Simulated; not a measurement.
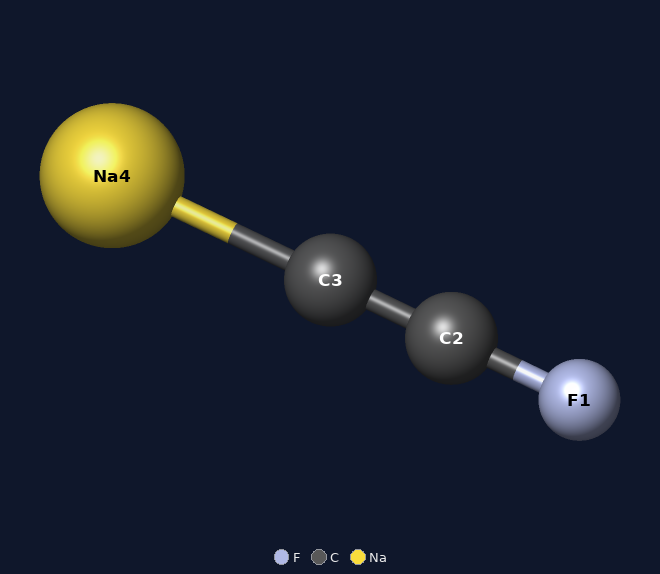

Atoms carry their numbers in the input. Computed geometry: PBE0-D4/def2-TZVP optimisation. No frequency run is at hand to confirm it as a minimum.

How are the neighbours of atom 2 arranged?

C2 has 2 neighbours (F1 at 1.29, C3 at 1.22 Å); the arrangement is linear.

What is the geometry at C3?

C3 has 2 neighbours (C2 at 1.22, Na4 at 2.20 Å); the arrangement is linear.

Cost: the PBE0-D4/def2-TZVP run behind this (4 atoms in its input) needed 13 s of wall time on 2 threads of Arm Neoverse V1. The host was shared with other jobs. The program was a development build.
